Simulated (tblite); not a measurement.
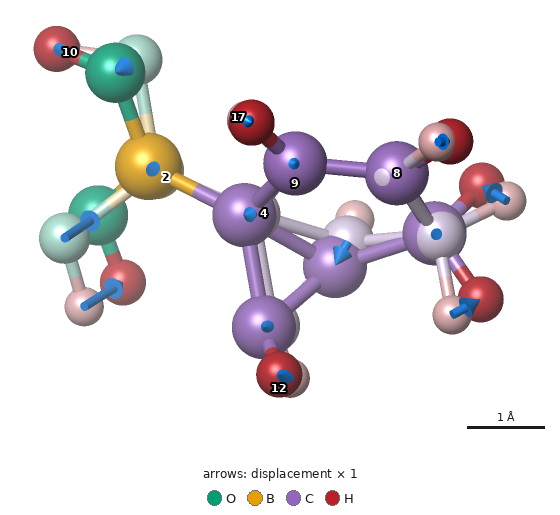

This is a relaxation of C6H8BO2 (multiplicity 2). The starting structure is drawn faded, the final one solid; blue arrows show the displacements, at their true length. The two geometries are superimposed by the best rigid fit.

The picture is a ball-and-stick view, seen at a tilt.

Computed with GFN2-xTB geometry optimisation, gas phase in tblite 0.8.0. 

Describe the change and its energy.

Answer. The atom that moves furthest after the best rigid fit is an O atom (1.02 Å). By element the largest moves are O 1.02 Å, H 1.00 Å, C 0.51 Å, B 0.22 Å. Among the contacts that change: B–O 1.462 → 1.349 Å, B–O 1.475 → 1.363 Å, C–C 1.482 → 1.551 Å, C–C 1.514 → 1.454 Å. Bond angles that change, for instance: C–C–C 122.6° → 110.7°, B–C–C 112.7° → 122.8°, C–C–H 119.3° → 127.7°. Over 98 geometry steps the energy falls by 1.408 eV.

Cost: the GFN2-xTB geometry optimisation behind this (17 atoms in its input) took 0.51 s of wall time on one thread of Arm Neoverse V2, with a peak memory of 0.18 GiB. The host was shared with other jobs, which can slow a run.
